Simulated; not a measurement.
# BSe: one candidate of a structure search

Aim: relax a trial structure of BSe and see where it ends.

Method: DFT PBE, scalar-relativistic, plane waves, PAW.

### Step 1. The structure to begin with

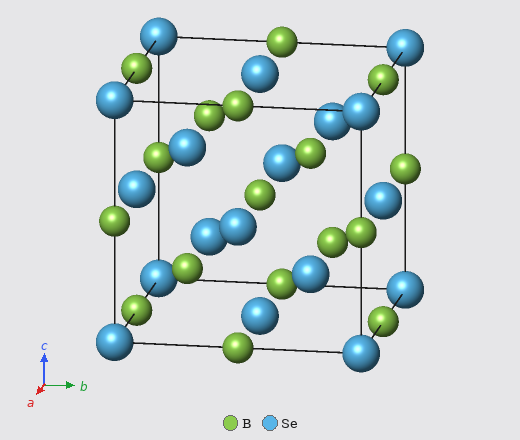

Start, viewed slightly off an axis; boron green, selenium blue. Atoms on the faces are drawn again on the opposite ones. The cell drawn here is the conventional one.

Coordinates:

```cif
data_structure
_symmetry_space_group_name_H-M 'P 1'
_symmetry_Int_Tables_number 1
_cell_length_a 4.9960
_cell_length_b 4.9960
_cell_length_c 4.9960
_cell_angle_alpha 60.000
_cell_angle_beta 60.000
_cell_angle_gamma 60.000
_cell_volume 88.18
loop_
_atom_site_label
_atom_site_type_symbol
_atom_site_fract_x
_atom_site_fract_y
_atom_site_fract_z
_atom_site_occupancy
B1 B 0.75000 0.75000 0.75000 1
B2 B 0.50000 0.50000 0.50000 1
Se1 Se 0.00000 0.00000 0.00000 1
Se2 Se 0.25000 0.25000 0.25000 1
```

Recipe of the guess: random cell by space group and Wyckoff sites (Fd-3m, No. 227). The dimensions are guesses.

### Step 2. A first look at the guess

Contents of input.yaml:

```yaml
crystal:
  lattice:
    - [0.0, 3.53272567, 3.53272567]
    - [3.53272567, 0.0, 3.53272567]
    - [3.53272567, 3.53272567, 0.0]
  atoms:
    - { symbol: B, position: [0.75, 0.75, 0.75] }
    - { symbol: B, position: [0.5, 0.5, 0.5] }
    - { symbol: Se, position: [0.0, 0.0, 0.0] }
    - { symbol: Se, position: [0.25, 0.25, 0.25] }
basis:
  ecutwfc: 420
kpoints:
  mp_grid: { grid: [4, 4, 4] }
hamiltonian:
  xc: pbe
scf:
  occupations: { method: gaussian, width: 0.1 }
  lower_state_search: "off"
output:
  forces: true
  stress: true
  eigenvalues: true
```

Started as:

```console
$ dft run input.yaml --threads 1 --pin off --max-ram 2560MiB --backend cpu --events-out ev --progress --plain --runs-dir out
```

Standard output, cut to the lines that bear on the results:

```text
[...]
SCF converged after 6 iterations
Free energy (F): -11240.635779 eV
[...]
E sigma→0 (E₀):  -11240.631614 eV
Entropy (-TS):   -0.008330 eV (-2.082 meV/atom)
Fermi energy:    4.963228 eV
[...]
--- Forces (eV/Å), atoms counted from 1 ---
  atom   1  B     -0.00000000    -0.00000000    -0.00000000
  atom   2  B     -0.00000000    -0.00000000     0.00000000
  atom   3  Se     0.00000000    -0.00000000    -0.00000000
  atom   4  Se     0.00000000     0.00000000    -0.00000000
[...]
--- Stress (GPa, compression-positive) ---
       -9.927001       0.000000      -0.000000
        0.000000      -9.927001       0.000000
        0.000000      -0.000000      -9.927001
  P = ⅓ Tr σ = -9.9270 GPa (-99.270 kbar)
--- Band table (eV; the first three rows and the last of 8) ---
  k-point 0: bands = ["-42.8532", "-42.8532", "-42.8532", "-42.8531", "-42.8531", "-42.8501", "-42.8501", "-42.8478", "-42.8478", "-42.8478", "-8.6249", "-5.7908", "-0.4774", "2.3606", "2.5568", "2.5568", "2.5568", "3.5146", "3.5146", "3.5146", "5.3822", "5.3822", "5.3822"]
[...]
```

Wall time 1 s (1 thread of Arm Neoverse V2, shared host); peak memory 0.31 GiB.

The probe gives pressure -9.9 GPa, largest force 0.00 eV/Å, gap on this mesh none (metal). A cheap, loose relaxation comes first.

[end of part 1 of 4]
